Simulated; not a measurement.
# Ra⁺: atomic calculation

Ra⁺ (Z = 88, 87 electrons) in the configuration [Rn] 7s0.75 7p0.25 (7s: 0.75 up, 0 down, 7p: 0.25 up, 0 down). Computed at this level: scalar-relativistic Kohn-Sham, exchange-only LDA, spin-polarised, spherical densities, point nucleus (the in-house radial solver).

**Input**
```
Z 88
configuration [Rn] 7s0.75 7p0.25
relativity scalar-relativistic
functional lda,
spin polarised
nucleus point
c 137.035999084
```

Energies in input and log are in hartree, lengths in bohr.

The run was one of a batch that the task file lists, launched with:
```bash
python <driver script> task.json out
```

**The program's output**
```
1s      1   1.0000       -3828.10682139
2s      1   1.0000        -703.67204836
2p      1   3.0000        -592.87407621
3s      1   1.0000        -174.64499247
3p      1   3.0000        -143.53844215
3d      1   5.0000        -114.72052860
4s      1   1.0000         -42.92991921
4p      1   3.0000         -32.75556004
4d      1   5.0000         -21.90911313
4f      1   7.0000         -10.17727435
5s      1   1.0000          -9.07404037
5p      1   3.0000          -6.02706183
5d      1   5.0000          -2.70913960
6s      1   1.0000          -1.46410582
6p      1   3.0000          -0.78719819
7s      1   0.7500          -0.28461504
7p      1   0.2500          -0.17434273
1s      2   1.0000       -3828.10664117
2s      2   1.0000        -703.67195015
2p      2   3.0000        -592.87399065
3s      2   1.0000        -174.64489250
3p      2   3.0000        -143.53834409
3d      2   5.0000        -114.72043474
4s      2   1.0000         -42.92976639
4p      2   3.0000         -32.75539068
4d      2   5.0000         -21.90892714
4f      2   7.0000         -10.17708310
5s      2   1.0000          -9.07365462
5p      2   3.0000          -6.02655346
5d      2   5.0000          -2.70836419
6s      2   1.0000          -1.46215973
6p      2   3.0000          -0.78114667
7s      2   0.0000          -0.23492588
7p      2   0.0000          -0.12040850
Etot -24952.066418216353
Ekin 28870.92775846715
Encl -62787.211503759034
Eh 9378.329407415797
Exc -414.1120803402654
err 9.847680225966274e-09
it 15
```

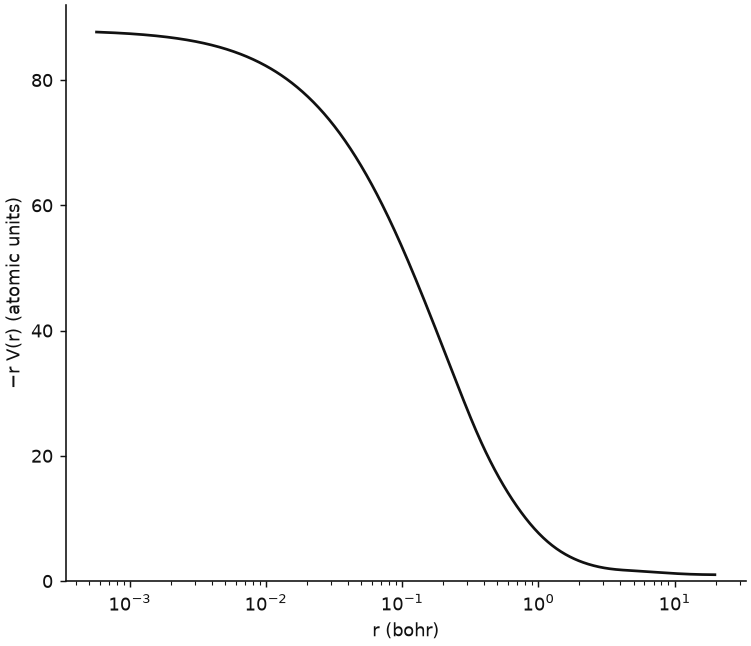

Fig. 1: The screened charge −r V(r) of the Kohn-Sham potential of spin up. Close to the nucleus it reaches 87.7, near the nuclear charge 88. It falls through 44.5, midway between the nuclear and the ionic charge, at r = 0.15 bohr, and stands at 1.01 at the end of the plot (r = 20 bohr); the net charge is +1. The exact potential would level off one unit above the net charge.

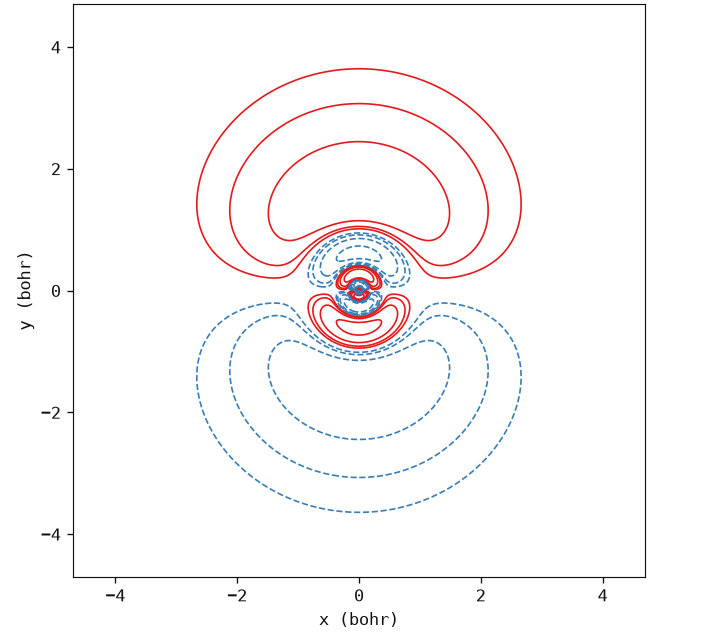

Fig. 2: One occupied orbital of down spin is shown. In the xy plane through the nucleus, contours of ψ are drawn, solid for positive and dashed for negative values, each about twice the one before. The radial function comes from the spherical calculation and is multiplied by a real spherical harmonic; the overall sign is chosen so that the largest lobe of P(r) is positive; at the scalar-relativistic level it is the large component. It is 6p(y) of down spin. It has the nodal plane xz and 4 radial nodes, at r = 0.0631, 0.180, 0.419 and 0.978 bohr; only the outer 3 can be made out at this scale. The outermost maximum of P² lies at 1.83 bohr, ⟨r⟩ = 2.08 bohr, 90 % of the charge lies within 3.01 bohr, and the eigenvalue is −21.3 eV, with 3 electrons in the shell for this spin.

**Results in brief**

```
                       quantity                      value
                        outcome                  converged
                   total energy        −24952.0664 hartree
                 kinetic energy         28870.9278 hartree
        electron–nucleus energy        −62787.2115 hartree
                 Hartree energy          9378.3294 hartree
    exchange–correlation energy        −414.112080 hartree
radius at density 0.001 e/bohr³                  4.78 bohr
                 SCF iterations                         15
                       hardware  1 CPU thread, shared host
```

Time and hardware: the run behind this took 0.45 s of wall time on one thread (processor not recorded).
